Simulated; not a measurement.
# Zn5Rh: a trial structure relaxed, part 2 of 3

The task: take a trial cell of Zn5Rh to zero force and stress.

DFT PBE, scalar-relativistic, plane waves, PAW.

**3. Rough relaxation on the coarse mesh**

input.yaml reads:

```yaml
crystal:
  lattice:
    - [4.58093043, 0.0, 0.0]
    - [0.0, 4.58093043, 0.0]
    - [0.0, 0.0, 4.91825632]
  atoms:
    - { symbol: Zn, position: [0.7133909, 0.7133909, 0.5] }
    - { symbol: Zn, position: [0.2866091, 0.2866091, 0.5] }
    - { symbol: Zn, position: [0.2866091, 0.7133909, 0.5] }
    - { symbol: Zn, position: [0.7133909, 0.2866091, 0.5] }
    - { symbol: Zn, position: [0.0, 0.0, 0.5] }
    - { symbol: Rh, position: [0.0, 0.0, 0.0] }
basis:
  ecutwfc: 420
kpoints:
  mp_grid: { grid: [4, 4, 4] }
hamiltonian:
  xc: pbe
scf:
  occupations: { method: gaussian, width: 0.1 }
  lower_state_search: "off"
output:
  forces: true
  stress: true
  eigenvalues: true
relax:
  adjacent_minimum: "off"
  f_tol: 0.04
  max_steps: 70
  cell: { stress_tol: 0.4 }
```

Run with:

```
$ dft run input.yaml --threads 1 --pin off --max-ram 2560MiB --backend cpu --events-out ev --progress --plain --runs-dir out
```

Log:

```text
Warning: RAYON_NUM_THREADS=1 ignored (pool sized by the plan → 1); use --threads N
Engine: dft, x86_64-unknown-linux-gnu
Pseudopotentials: kind: paw
Pseudopotential: Zn, paw, valence charge 12, recommended cutoff 420 eV (normal), Zn.paw
Pseudopotential: Rh, paw, valence charge 17, recommended cutoff 420 eV (normal), Rh.paw
Functional definition: PBE
  parameter kappa = 0.804
  parameter beta = 0.06672455060314922
  exchange = pbe_x(kappa = kappa, mu = beta*pi^2/3)
  correlation = pbe_c(beta = beta)
Crystal: 6 atoms, lattice volume = 103.209 Å³
Basis set: ecut = 420 eV, 2009 PW (Γ), exchange–correlation on 64×64×72 points (8 copies of the dense FFT grid, shifted against one another)
Bands: 47, of which v1, the nominal top of the filled ones, is band 39 counted from 1 (38 counted from 0)
Symmetry: 16 space group operations
Space group: P4/mmm (ITA 123), of the structure as read, at distance tolerance 4.7e-5 Å
k-points: 18 of 64
Non-local potential: Zn, projectors of the file, l = 0: 2, l = 1: 2, l = 2: 3, l = 3: 1
Non-local potential: Rh, projectors of the file, l = 0: 3, l = 1: 2, l = 2: 2, l = 3: 1
PAW form: soft (Blöchl's): semilocal exchange-correlation on the pseudo side does not see the compensation charge
PAW one-centre angular grid: Zn, 590 points (default); XC on 64 Gauss nodes
PAW one-centre angular grid: Rh, 590 points (default); XC on 64 Gauss nodes
Initial density: superposition of atomic densities (neutral atoms: chi_scale 0, normalization atom), corrected by the library's trained network
Initial wavefunctions: pseudopotential atomic-orbital guess
Functional: x = pbe(κ = 0.804, μ = 0.2195149727645171), c = pbe(β = 0.06672455060314922)
SCF iter   1: F=—  HF=-22981.277120 eV  |F-HF|=—  |Δ(HF+E_count)|=         —  Δρ=1.46e-2  dr2=3.52e-1  ethr=1.77e-3  ⟨swp⟩=8.2  Hψ=4201  notcnv=0  defer=3
preconditioner: auto → LDOS  [insulator: Δε(μ)=0.158 eV  Ē_g=11.519 eV  σ=0.100 eV  W_gap=0.51  n_scr=28 (ndim 8)  ℏωp=30.4 eV  f_vac=0.151  D(μ)=4.03/eV (n_scr^D=28)  ε∞_Penn≈7.9  β→1.0]
SCF iter   2: F=—  HF=-22981.233764 eV  |F-HF|=—  |Δ(HF+E_count)|=   4.34e-2  Δρ=1.19e-2  dr2=9.62e-2  ethr=4.57e-4  ⟨swp⟩=2.6  Hψ=1770  notcnv=0  defer=40
SCF iter   3: F=—  HF=-22981.210531 eV  |F-HF|=—  |Δ(HF+E_count)|=   2.32e-2  Δρ=3.31e-3  dr2=6.74e-3  ethr=1.25e-4  ⟨swp⟩=2.0  Hψ=1591  notcnv=0  defer=40
SCF iter   4: F=—  HF=-22981.209355 eV  |F-HF|=—  |Δ(HF+E_count)|=   1.18e-3  Δρ=9.44e-4  dr2=6.55e-4  ethr=8.75e-6  ⟨swp⟩=2.0  Hψ=1506  notcnv=0  defer=40
SCF iter   5: F=—  HF=-22981.209249 eV  |F-HF|=—  |Δ(HF+E_count)|=   1.06e-4  Δρ=4.37e-4  dr2=1.59e-4  ethr=8.51e-7  ⟨swp⟩=2.0  Hψ=1433  notcnv=0  defer=40
SCF iter   6: F=—  HF=-22981.209233 eV  |F-HF|=—  |Δ(HF+E_count)|=   1.58e-5  Δρ=1.64e-4  dr2=4.91e-5  ethr=2.07e-7  ⟨swp⟩=2.0  Hψ=1370  notcnv=0  defer=40
SCF iter   7: F=—  HF=-22981.209059 eV  |F-HF|=—  |Δ(HF+E_count)|=   1.74e-4  Δρ=5.42e-5  dr2=5.10e-6  ethr=6.38e-8  ⟨swp⟩=2.0  Hψ=956  notcnv=0  defer=38
SCF iter   8: F=—  HF=-22981.209061 eV  |F-HF|=—  |Δ(HF+E_count)|=   1.72e-6  Δρ=3.29e-5  dr2=1.00e-6  ethr=6.62e-9  ⟨swp⟩=2.1  Hψ=1446  notcnv=0  defer=38
SCF iter   9: F=-22981.209061 eV  HF=-22981.209061 eV  |F-HF|=4.09e-8  |Δ(HF+E_count)|=   2.09e-7  Δρ=6.07e-6  dr2=2.41e-8  ethr=1.30e-10  ⟨swp⟩=10.1  Hψ=4850  notcnv=0
SCF 1 converged in 9 iterations: F = -22981.209061 eV  dr2 = 2.41e-8
relax step   1: F+E_penalty+E_count = -22981.20906061 eV  Δ(F+E_penalty+E_count) = +0.000e0 eV  max|allowed force component| = 3.984e-1 eV/Å  Δτ_max = 0.0000 Å  P = +64.881 GPa  Ω = 103.209 Å³  (9 SCF iters, dr2 threshold 1.00e-7 eV, accepted)
Crystal: 6 atoms, lattice volume = 112.978 Å³
Basis set: ecut = 420 eV, 2189 PW (Γ), exchange–correlation on 64×64×72 points (8 copies of the dense FFT grid, shifted against one another)
Initial density: handed on by an earlier stage of this run
Initial wavefunctions: those handed on with the density
iter 1 solved again at ethr=5.93e-4 eV; its pass at ethr=3.10e-3 eV (dr2=4.57e-1 eV) is discarded
SCF iter   1: F=—  HF=-22986.367859 eV  |F-HF|=—  |Δ(HF+E_count)|=         —  Δρ=1.45e-2  dr2=4.58e-1  ethr=5.93e-4  ⟨swp⟩=1.3  Hψ=4821  notcnv=0
preconditioner: auto → LDOS  [metal: Δε(μ)=0.094 eV  Ē_g=10.943 eV  σ=0.100 eV  W_gap=0.41  n_scr=26 (ndim 8)  ℏωp=29.0 eV  f_vac=0.157  D(μ)=4.69/eV (n_scr^D=32)  β→1.0]
SCF iter   2: F=—  HF=-22986.323291 eV  |F-HF|=—  |Δ(HF+E_count)|=   4.46e-2  Δρ=7.98e-3  dr2=4.12e-2  ethr=5.93e-4  ⟨swp⟩=2.8  Hψ=1616  notcnv=0
SCF iter   3: F=—  HF=-22986.328045 eV  |F-HF|=—  |Δ(HF+E_count)|=   4.75e-3  Δρ=6.53e-3  dr2=2.96e-2  ethr=5.35e-5  ⟨swp⟩=2.0  Hψ=1786  notcnv=0  defer=42
SCF iter   4: F=—  HF=-22986.316150 eV  |F-HF|=—  |Δ(HF+E_count)|=   1.19e-2  Δρ=2.03e-3  dr2=5.98e-3  ethr=3.85e-5  ⟨swp⟩=2.0  Hψ=1338  notcnv=0  defer=42
SCF iter   5: F=—  HF=-22986.315650 eV  |F-HF|=—  |Δ(HF+E_count)|=   5.01e-4  Δρ=4.19e-4  dr2=1.34e-4  ethr=7.77e-6  ⟨swp⟩=1.9  Hψ=863  notcnv=0  defer=41
SCF iter   6: F=—  HF=-22986.315685 eV  |F-HF|=—  |Δ(HF+E_count)|=   3.56e-5  Δρ=1.03e-4  dr2=6.50e-6  ethr=1.73e-7  ⟨swp⟩=2.0  Hψ=1451  notcnv=0  defer=41
SCF iter   7: F=—  HF=-22986.315694 eV  |F-HF|=—  |Δ(HF+E_count)|=   9.11e-6  Δρ=4.79e-5  dr2=2.19e-6  ethr=8.44e-9  ⟨swp⟩=2.0  Hψ=1498  notcnv=0  defer=41
SCF iter   8: F=-22986.315695 eV  HF=-22986.315695 eV  |F-HF|=2.41e-7  |Δ(HF+E_count)|=   8.76e-7  Δρ=1.83e-5  dr2=2.16e-7  ethr=7.79e-10  ⟨swp⟩=7.8  Hψ=4297  notcnv=0
SCF 2 converged in 8 iterations: F = -22986.315695 eV  dr2 = 2.16e-7
relax step   2: F+E_penalty+E_count = -22986.31569495 eV  Δ(F+E_penalty+E_count) = -5.107e0 eV  max|allowed force component| = 1.156e-1 eV/Å  Δτ_max = 0.0019 Å  P = +38.930 GPa  Ω = 112.978 Å³  energy of the carried Pulay correction = -1.129e-2 eV  (8 SCF iters, dr2 threshold 6.00e-7 eV, accepted)
Crystal: 6 atoms, lattice volume = 122.531 Å³
Basis set: ecut = 420 eV, 2405 PW (Γ), exchange–correlation on 64×64×72 points (8 copies of the dense FFT grid, shifted against one another)
iter 1 solved again at ethr=4.80e-4 eV; its pass at ethr=3.10e-3 eV (dr2=3.70e-1 eV) is discarded
SCF iter   1: F=—  HF=-22989.592327 eV  |F-HF|=—  |Δ(HF+E_count)|=         —  Δρ=1.29e-2  dr2=3.70e-1  ethr=4.80e-4  ⟨swp⟩=1.9  Hψ=5144  notcnv=0
preconditioner: auto → LDOS  [metal: Δε(μ)=0.073 eV  Ē_g=10.358 eV  σ=0.100 eV  W_gap=0.39  n_scr=30 (ndim 8)  ℏωp=27.9 eV  f_vac=0.164  D(μ)=4.57/eV (n_scr^D=32)  β→1.0]
SCF iter   2: F=—  HF=-22989.562774 eV  |F-HF|=—  |Δ(HF+E_count)|=   2.96e-2  Δρ=9.06e-3  dr2=5.51e-2  ethr=4.80e-4  ⟨swp⟩=2.0  Hψ=1579  notcnv=0
SCF iter   3: F=—  HF=-22989.554522 eV  |F-HF|=—  |Δ(HF+E_count)|=   8.25e-3  Δρ=4.29e-3  dr2=1.34e-2  ethr=7.15e-5  ⟨swp⟩=2.0  Hψ=1734  notcnv=0  defer=43
SCF iter   4: F=—  HF=-22989.548663 eV  |F-HF|=—  |Δ(HF+E_count)|=   5.86e-3  Δρ=1.47e-3  dr2=3.84e-3  ethr=1.74e-5  ⟨swp⟩=2.0  Hψ=1297  notcnv=0  defer=43
SCF iter   5: F=—  HF=-22989.548421 eV  |F-HF|=—  |Δ(HF+E_count)|=   2.42e-4  Δρ=3.62e-4  dr2=2.52e-4  ethr=4.99e-6  ⟨swp⟩=2.0  Hψ=839  notcnv=0  defer=43
SCF iter   6: F=—  HF=-22989.548444 eV  |F-HF|=—  |Δ(HF+E_count)|=   2.31e-5  Δρ=8.01e-5  dr2=6.37e-6  ethr=3.28e-7  ⟨swp⟩=2.8  Hψ=1498  notcnv=0  defer=43
SCF iter   7: F=-22989.548447 eV  HF=-22989.548446 eV  |F-HF|=3.72e-7  |Δ(HF+E_count)|=   2.61e-6  Δρ=1.98e-5  dr2=2.92e-7  ethr=7.79e-10  ⟨swp⟩=8.4  Hψ=4616  notcnv=0
SCF 3 converged in 7 iterations: F = -22989.548447 eV  dr2 = 2.92e-7
relax step   3: F+E_penalty+E_count = -22989.54844676 eV  Δ(F+E_penalty+E_count) = -3.233e0 eV  max|allowed force component| = 1.230e-2 eV/Å  Δτ_max = 0.0003 Å  P = +22.452 GPa  Ω = 122.531 Å³  energy of the carried Pulay correction = -2.138e-2 eV  (7 SCF iters, dr2 threshold 6.00e-7 eV, accepted)
[... 13 lines left out ...]
relax step   4: F+E_penalty+E_count = -22991.47402145 eV  Δ(F+E_penalty+E_count) = -1.926e0 eV  max|allowed force component| = 4.956e-3 eV/Å  Δτ_max = 0.0015 Å  P = +11.761 GPa  Ω = 131.647 Å³  energy of the carried Pulay correction = -3.026e-2 eV  (8 SCF iters, dr2 threshold 6.00e-7 eV, accepted)
[... 13 lines left out ...]
relax step   5: F+E_penalty+E_count = -22992.40146319 eV  Δ(F+E_penalty+E_count) = -9.274e-1 eV  max|allowed force component| = 4.589e-4 eV/Å  Δτ_max = 0.0015 Å  P = +3.812 GPa  Ω = 139.582 Å³  energy of the carried Pulay correction = -3.746e-2 eV  (8 SCF iters, dr2 threshold 6.00e-7 eV, accepted)
[... 12 lines left out ...]
relax step   6: F+E_penalty+E_count = -22992.50487848 eV  Δ(F+E_penalty+E_count) = -1.034e-1 eV  max|allowed force component| = 4.547e-3 eV/Å  Δτ_max = 0.0008 Å  P = +0.148 GPa  Ω = 143.836 Å³  energy of the carried Pulay correction = -4.113e-2 eV  (7 SCF iters, dr2 threshold 6.00e-7 eV, accepted)
[... 14 lines left out ...]
relax step   7: F+E_penalty+E_count = -22993.02795998 eV  Δ(F+E_penalty+E_count) = -5.231e-1 eV  max|allowed force component| = 1.734e-2 eV/Å  Δτ_max = 0.0000 Å  P = +5.271 GPa  Ω = 143.836 Å³  stress off target by 7.49e0 GPa  SCF on the basis re-selected at this cell (its energy is not comparable with the rows above)  (9 SCF iters)
[... 14 lines left out ...]
relax step   8: F+E_penalty+E_count = -22993.27277562 eV  Δ(F+E_penalty+E_count) = -2.448e-1 eV  max|allowed force component| = 5.638e-3 eV/Å  Δτ_max = 0.0008 Å  P = +2.616 GPa  Ω = 151.990 Å³  energy of the carried Pulay correction = -4.365e-3 eV  (8 SCF iters, dr2 threshold 6.00e-7 eV, accepted)
[... 13 lines left out ...]
relax step   9: F+E_penalty+E_count = -22993.39873236 eV  Δ(F+E_penalty+E_count) = -1.260e-1 eV  max|allowed force component| = 1.468e-2 eV/Å  Δτ_max = 0.0042 Å  P = -0.120 GPa  Ω = 164.332 Å³  energy of the carried Pulay correction = -1.358e-2 eV  (8 SCF iters, dr2 threshold 6.00e-7 eV, accepted)
iter 1 solved again at ethr=1.71e-5 eV; its pass at ethr=3.10e-3 eV (dr2=1.31e-2 eV) is discarded
SCF iter   1: F=—  HF=-22993.350490 eV  |F-HF|=—  |Δ(HF+E_count)|=         —  Δρ=1.28e-3  dr2=6.49e-4  ethr=1.71e-5  ⟨swp⟩=2.0  Hψ=4916  notcnv=0
eigensolver tolerance schedule: the retry pair's looser diagonalisation over-reported the residual by 19.25 of it (diagonalisation noise at 0.12 of the residual, at the tolerance the schedule requests for it); recorded, not acted on — ethr = c·dr2/N_el stays at c = 1.0e-1
preconditioner: auto → LDOS  [insulator: Δε(μ)=0.143 eV  Ē_g=8.710 eV  σ=0.100 eV  W_gap=0.67  n_scr=38 (ndim 8)  ℏωp=24.1 eV  f_vac=0.196  D(μ)=3.28/eV (n_scr^D=18)  ε∞_Penn≈8.6  β→1.0]
SCF iter   2: F=—  HF=-22993.408248 eV  |F-HF|=—  |Δ(HF+E_count)|=   5.78e-2  Δρ=6.09e-4  dr2=1.26e-3  ethr=8.43e-7  ⟨swp⟩=2.1  Hψ=1438  notcnv=0
SCF iter   3: F=—  HF=-22993.408168 eV  |F-HF|=—  |Δ(HF+E_count)|=   8.02e-5  Δρ=1.05e-4  dr2=4.77e-5  ethr=8.43e-7  ⟨swp⟩=2.0  Hψ=935  notcnv=0
SCF iter   4: F=—  HF=-22993.408131 eV  |F-HF|=—  |Δ(HF+E_count)|=   3.67e-5  Δρ=1.27e-4  dr2=5.13e-5  ethr=6.20e-8  ⟨swp⟩=2.0  Hψ=1445  notcnv=0
SCF iter   5: F=—  HF=-22993.408142 eV  |F-HF|=—  |Δ(HF+E_count)|=   1.09e-5  Δρ=7.08e-5  dr2=5.34e-6  ethr=6.20e-8  ⟨swp⟩=2.0  Hψ=1461  notcnv=0
SCF iter   6: F=—  HF=-22993.408135 eV  |F-HF|=—  |Δ(HF+E_count)|=   6.74e-6  Δρ=1.79e-5  dr2=5.01e-7  ethr=6.94e-9  ⟨swp⟩=2.0  Hψ=1442  notcnv=0
SCF iter   7: F=—  HF=-22993.408136 eV  |F-HF|=—  |Δ(HF+E_count)|=   1.10e-6  Δρ=2.58e-6  dr2=1.13e-8  ethr=6.50e-10  ⟨swp⟩=2.0  Hψ=1463  notcnv=0
SCF iter   8: F=—  HF=-22993.408136 eV  |F-HF|=—  |Δ(HF+E_count)|=   1.02e-7  Δρ=1.22e-6  dr2=5.91e-9  ethr=4.99e-12  ⟨swp⟩=4.4  Hψ=3092  notcnv=0
SCF iter   9: F=-22993.408136 eV  HF=-22993.408136 eV  |F-HF|=8.40e-10  |Δ(HF+E_count)|=   1.06e-9  Δρ=3.29e-7  dr2=1.22e-10  ethr=4.99e-12  ⟨swp⟩=4.0  Hψ=2806  notcnv=0
SCF 10 converged in 9 iterations: F = -22993.408136 eV  dr2 = 1.22e-10
relax step  10: F+E_penalty+E_count = -22993.40813625 eV  Δ(F+E_penalty+E_count) = -9.404e-3 eV  max|allowed force component| = 1.514e-2 eV/Å  Δτ_max = 0.0000 Å  P = -0.173 GPa  Ω = 164.332 Å³  stress off target by 2.36e-1 GPa  SCF on the basis re-selected at this cell (its energy is not comparable with the rows above)  (9 SCF iters)
basis re-selected at this cell: Δ(F+E_penalty+E_count) = -9.404e-3 eV, ΔP = -0.053 GPa vs the last step (what re-selecting the basis moved, of the pressure what is left beyond the Pulay correction that the steps carried, after the strain that the cell walked since its last selection, with what the two solves' SCF thresholds leave and, on support functions, any second-order correction that the steps lacked; it is no measure of the basis error at this ecutwfc). This SCF's stress stands 2.36e-1 GPa from its target on what of the cell is left free (relax.cell.stress_tol is 4.00e-1 GPa) and its largest allowed force component is 1.51e-2 eV/Å (relax.f_tol is 4.00e-2 eV/Å): within both
SCF converged after 9 iterations
Free energy (F): -22993.408136 eV
Harris-Foulkes:  -22993.408136 eV  (|F-HF|=8.40e-10)
Internal energy: -22993.391239 eV  (E = F + TS)
E sigma→0 (E₀):  -22993.399688 eV
Entropy (-TS):   -0.016897 eV (-2.816 meV/atom)
Fermi energy:    4.648404 eV
--- Per-component energies (eV) ---
  E_band       = -446.213733
  E_kinetic    = 1224.607264
  E_local      = -14032.799114  (includes V_loc(G=0)·N_el)
  E_nonlocal   = 3415.769261
  E_hartree    = 5855.664768
  E_xc         = -902.569198
  E_vxc        = -530.050911  (∫ρ·V_xc dr)
  E_paw        = -12714.112257  (= ΣΔE_a)
  E_vpaw       = -2235.068493  (= ΣTr[D̂ρ^β])
  E_aug_tail   = -0.000875  (compensation charges beyond the density's cutoff)
  E_ewald      = -5839.951089
  E_smearing   = -0.016897  (= −TS)
  E_closure    = -0.000000  (closes the sum)
  Σ components = -22993.408136   (vs F -22993.408136, Δ=0.00e0)
--- Forces (eV/Å), atoms counted from 1 ---
  atom   1  Zn    -0.01514258    -0.01514258     0.00000000
  atom   2  Zn     0.01514258     0.01514258     0.00000000
  atom   3  Zn     0.01514258    -0.01514258     0.00000000
  atom   4  Zn    -0.01514258     0.01514258     0.00000000
  atom   5  Zn    -0.00000000     0.00000000     0.00000000
  atom   6  Rh    -0.00000000     0.00000000     0.00000000
  max |Σ_I F_I| component: 2.78e-17 eV/Å
--- Stress (GPa, compression-positive) ---
       -0.235593      -0.000000       0.000000
       -0.000000      -0.235593       0.000000
        0.000000       0.000000      -0.046943
  P = ⅓ Tr σ = -0.1727 GPa (-1.727 kbar)
--- Band table (eV; the first three rows and the last of 18) ---
  k-point 0: bands = ["-72.1490", "-40.3953", "-39.9582", "-39.9582", "-3.2710", "-2.9339", "-2.9218", "-2.7728", "-2.6501", "-2.6501", "-2.5268", "-2.5268", "-2.4662", "-2.3339", "-2.2656", "-2.1440", "-2.1440", "-2.0849", "-2.0849", "-2.0803", "-1.9244", "-1.9244", "-1.9158", "-1.9028", "-1.8806", "-1.8393", "-1.8393", "-1.6546", "-1.6426", "-1.4910", "0.9708", "2.1650", "2.1650", "3.7533", "4.0016", "4.0016", "4.0852", "4.3780", "5.1872", "5.6498", "6.0786", "6.0786", "7.4049", "8.8162", "9.9237", "10.1744", "10.3531"]
  k-point 1: bands = ["-72.1489", "-40.3978", "-39.9583", "-39.9583", "-3.2465", "-2.9318", "-2.9196", "-2.6085", "-2.6085", "-2.5274", "-2.5274", "-2.4822", "-2.4625", "-2.3319", "-2.2734", "-2.1459", "-2.1459", "-2.0826", "-2.0826", "-2.0788", "-1.9197", "-1.9129", "-1.9129", "-1.8922", "-1.8813", "-1.8357", "-1.8357", "-1.6546", "-1.4887", "-1.4729", "1.2224", "2.0220", "2.0220", "3.8293", "3.9662", "3.9842", "4.1447", "4.1447", "4.1536", "5.0564", "6.5244", "6.5244", "7.3472", "8.4094", "8.4590", "8.4590", "9.9374"]
  k-point 2: bands = ["-72.1489", "-40.4003", "-39.9583", "-39.9583", "-3.2269", "-2.9298", "-2.9172", "-2.5641", "-2.5641", "-2.5303", "-2.5303", "-2.4640", "-2.3680", "-2.2811", "-2.1499", "-2.1478", "-2.1478", "-2.0797", "-2.0797", "-2.0774", "-1.9223", "-1.9014", "-1.9014", "-1.8828", "-1.8819", "-1.8312", "-1.8312", "-1.6545", "-1.4863", "-1.1571", "1.8136", "1.8698", "1.8698", "2.2681", "3.4035", "4.2278", "4.2983", "4.4288", "4.4288", "4.8088", "7.0682", "7.0682", "7.2296", "7.2296", "7.2802", "7.7333", "10.0257"]
  k-point 17: bands = ["-72.1489", "-40.4003", "-39.9583", "-39.9583", "-3.1670", "-2.8048", "-2.6152", "-2.5363", "-2.5363", "-2.5165", "-2.3725", "-2.3725", "-2.2810", "-2.2670", "-2.2096", "-2.1782", "-2.1782", "-2.1503", "-2.1503", "-2.0416", "-1.9973", "-1.9973", "-1.9462", "-1.9218", "-1.8898", "-1.8860", "-1.8132", "-1.8132", "-1.5704", "-0.0564", "0.4125", "0.7531", "0.7531", "2.5540", "3.9580", "4.1802", "4.1802", "4.3898", "4.4010", "6.0132", "6.0132", "6.3093", "8.8808", "8.8808", "8.9448", "9.4865", "9.9675"]
--- Relaxed structure (8 steps of the walk, 8 accepted, 2 SCFs on fresh bases) ---
  F+E_penalty+E_count = -22993.40813625 eV   max|allowed force component| = 1.514e-2 eV/Å   (the final SCF, on the basis selected at the relaxed cell)
  cell:  # Å, volume = 164.3321 Å³
    - [5.94289703872138, -7.523408720250017e-34, 0.0]
    - [7.523408720250017e-34, 5.94289703872138, 0.0]
    - [0.0, 0.0, 4.652925699450039]
  atoms:
    - { symbol: Zn, position: [0.7144975251533816, 0.7144975251533816, 0.5] }
    - { symbol: Zn, position: [0.2855024748466182, 0.2855024748466182, 0.5] }
    - { symbol: Zn, position: [0.2855024748466182, 0.7144975251533816, 0.5] }
    - { symbol: Zn, position: [0.7144975251533816, 0.2855024748466182, 0.5] }
    - { symbol: Zn, position: [-1.7750796301967494e-20, -1.1833864201311353e-20, 0.5] }
    - { symbol: Rh, position: [-1.775079630196715e-20, -1.183386420131149e-20, 0.0] }
```

Wall time 56 s (1 thread of AMD EPYC 7B13 (Zen 3), shared host); peak memory 0.53 GiB.

Step by step:

| step | E - E(step 1) (eV/cell) | largest force component (eV/Å) | pressure (GPa) | volume (Å³) |
| --- | --- | --- | --- | --- |
| 1 | 0.0000 | 0.3984 | 64.88 | 103.21 |
| 2 | -5.1066 | 0.1156 | 38.93 | 112.98 |
| 3 | -8.3394 | 0.0123 | 22.45 | 122.53 |
| 4 | -10.2650 | 0.0050 | 11.76 | 131.65 |
| 5 | -11.1924 | 0.0005 | 3.81 | 139.58 |
| 6 | -11.2958 | 0.0045 | 0.15 | 143.84 |
| 7 | -11.8189 | 0.0173 | 5.27 | 143.84 |
| 8 | -12.0637 | 0.0056 | 2.62 | 151.99 |
| 9 | -12.1897 | 0.0147 | -0.12 | 164.33 |
| 10 | -12.1991 | 0.0151 | -0.17 | 164.33 |

Step 1 is the start. Steps 7, 10 each repeat the geometry before them on a plane-wave basis chosen anew, so the energy can jump there without any move.

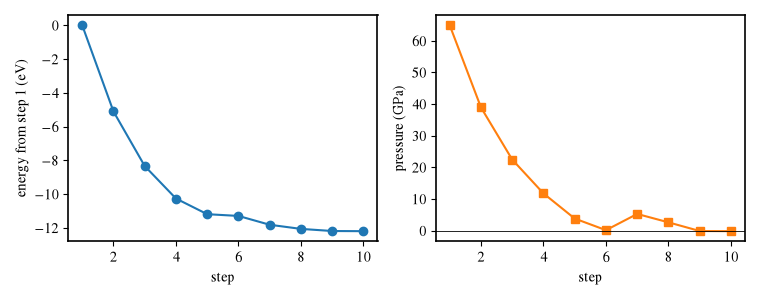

Energy and pressure along the relaxation.

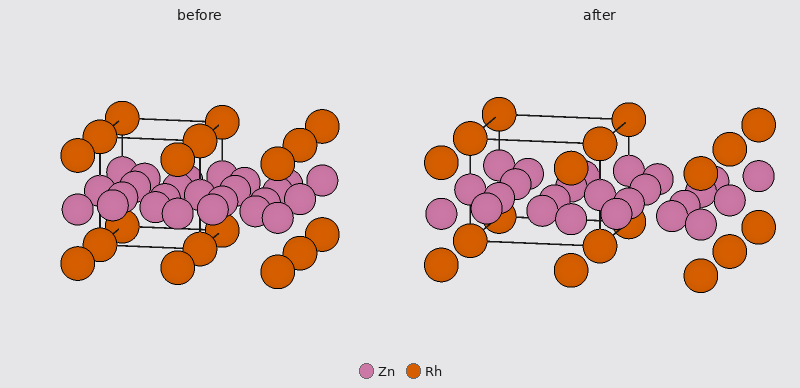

Before and after, at one scale.

|  | before | after | change |
| --- | --- | --- | --- |
| a (Å) | 4.581 | 5.943 | +29.7 % |
| b (Å) | 4.581 | 5.943 | +29.7 % |
| c (Å) | 4.918 | 4.653 | -5.4 % |
| volume (Å³/atom) | 17.20 | 27.39 | +59.2 % |
| shortest distance (Å) | 1.857 | 2.326 | +25.3 % |
| space group (0.01 Å) | P4/mmm | P4/mmm | same |

The run keeps the 16 symmetry operations of the start, so it could not have lowered the symmetry.

(Continued in part 3 of 3.)
